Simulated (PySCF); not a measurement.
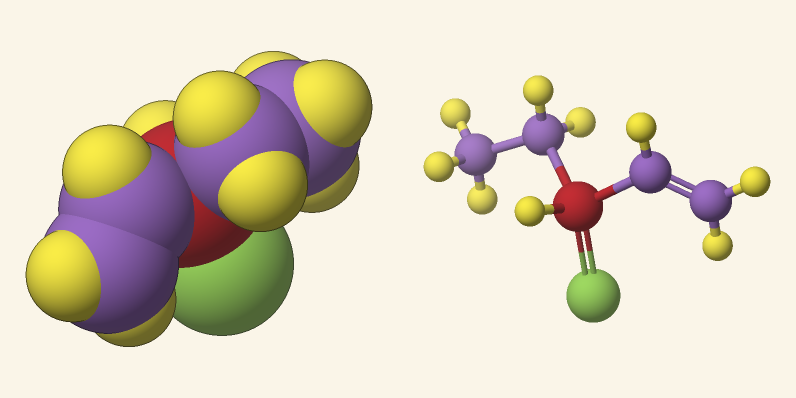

Both panels show the same species. Colours: carbon purple, phosphorus red, selenium green, hydrogen yellow.

The geometry was computed by an optimisation with GFN2-xTB. No frequency run is at hand to confirm it as a minimum.

Identify the structure.

Formula C₄H₉PSe. Its SMILES string is `C=C[P@H](=[Se])CC`. It has no ring. Among its groups: alkene. This geometry has C1 symmetry. Coordination: 2 C trigonal planar; 1 P tetrahedral; 2 C tetrahedral.

The parts below concern this one geometry. Atoms keep their numbers from picture to picture.

Shape

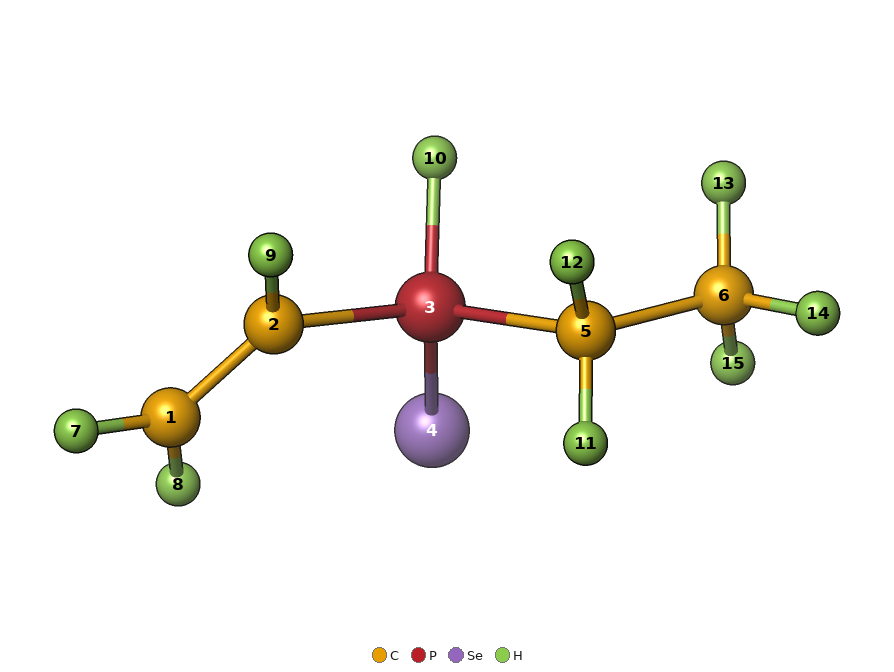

Numbered structure. No frequency run is at hand to confirm it as a minimum.

Give these bond angles: C1–C2–H9, C2–C1–H8, C2–P3–Se4, C2–P3–C5, C2–P3–H10, P3–C2–H9, P3–C5–C6, P3–C5–H11, P3–C5–H12, Se4–P3–H10, C5–P3–H10, C6–C5–H11.

```
     angle  degrees
  C1–C2–H9    122.9
  C2–C1–H8    120.2
 C2–P3–Se4    116.9
  C2–P3–C5    104.9
 C2–P3–H10    101.3
  P3–C2–H9    116.4
  P3–C5–C6    109.5
 P3–C5–H11    106.9
 P3–C5–H12    109.2
Se4–P3–H10    114.9
 C5–P3–H10    100.5
 C6–C5–H11    110.7
```

Dipole moment

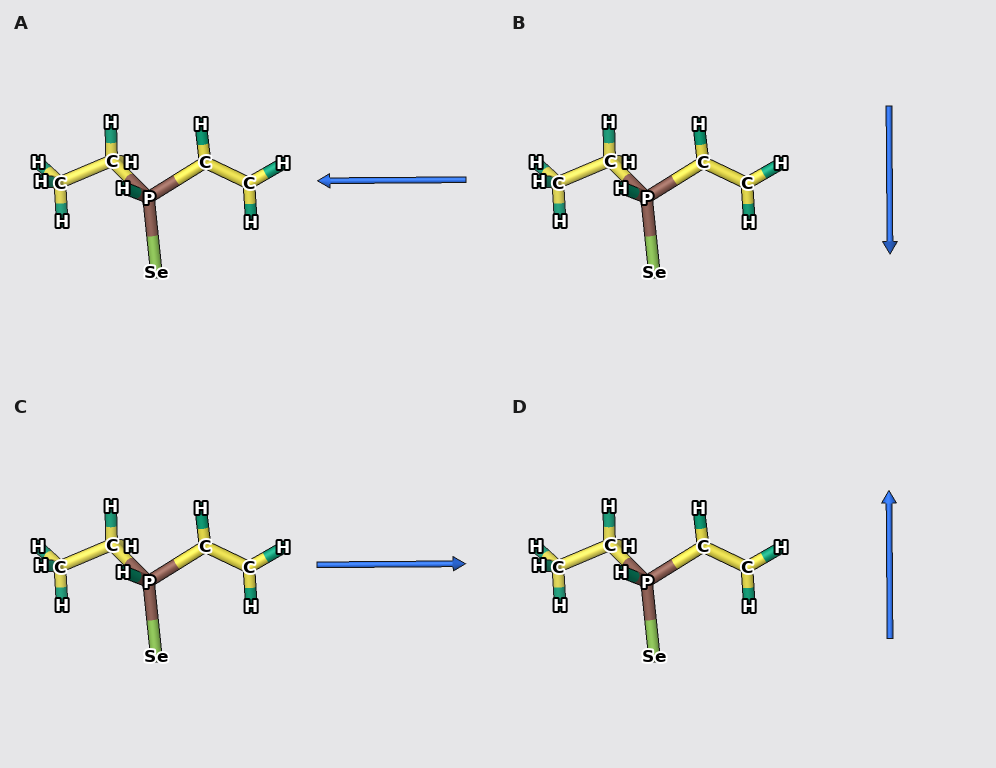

The same molecule four times, each with an arrow. No frequency run is at hand to confirm it as a minimum. Level of theory: CAM-B3LYP/def2-SVPD, gas phase (PySCF 2.14.0).

> Which arrow points along the dipole moment, from the negative to the positive end?

D. The dipole moment is 4.52 D.

Excitation

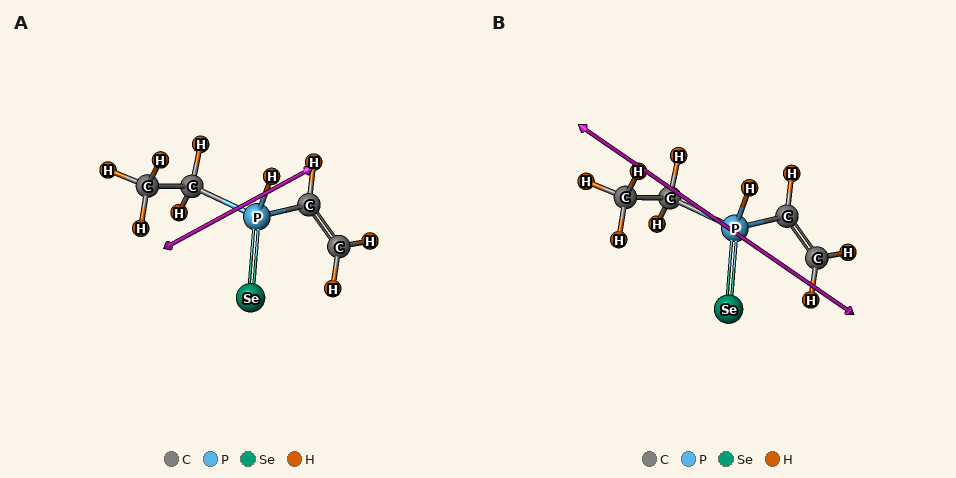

The double arrows show the directions of two transition dipoles from the ground state (lengths mean nothing). No frequency run is at hand to confirm it as a minimum. Method: TDDFT CAM-B3LYP/def2-SVPD, vertical, gas phase, core orbitals frozen in the response (PySCF 2.14.0).

> One belongs to singlet state 3 and one to singlet state 4. Which is which?

A: state 3, 5.13 eV (242 nm), oscillator strength 0.019, of mixed character, with the largest part HOMO → LUMO+1 (weight 0.43).
B: state 4, 5.19 eV (239 nm), oscillator strength 0.025, of mixed character, with the largest part HOMO−1 → LUMO+1 (weight 0.48).

Polarisability

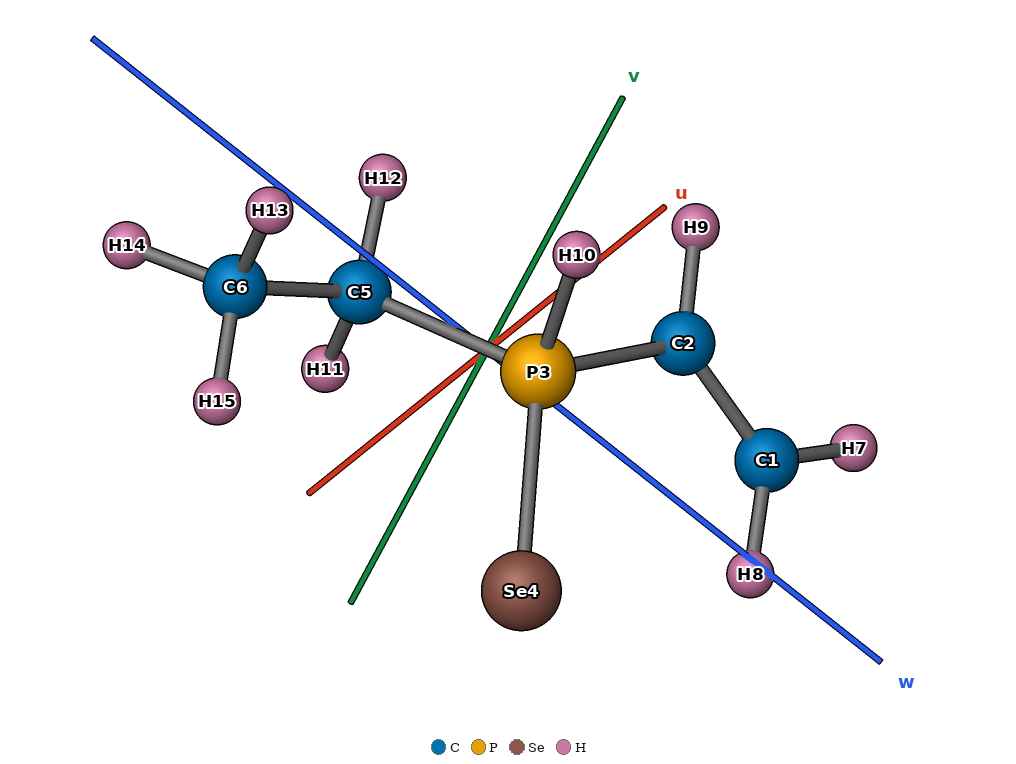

The lines u, v and w are the principal axes of the static dipole polarisability. No frequency run is at hand to confirm it as a minimum. Method: CAM-B3LYP/def2-SVPD (PySCF 2.14.0).

> Along which axis is the molecule most polarisable, and along which least?

Most along w, least along u.

> Give the three principal values.

u 80.9, v 110.3, w 117.4 bohr³; mean 102.9, anisotropy 33.5 bohr³.

The geometry is semi-empirical. Around P, Se such bond lengths and angles can be off by a tenth of an ångström or more and by several degrees, and values that hang on the shape move with them.

Run time: the TDDFT CAM-B3LYP/def2-SVPD run behind this (15 atoms in its input) needed 60 s of wall time on one thread (processor not recorded).
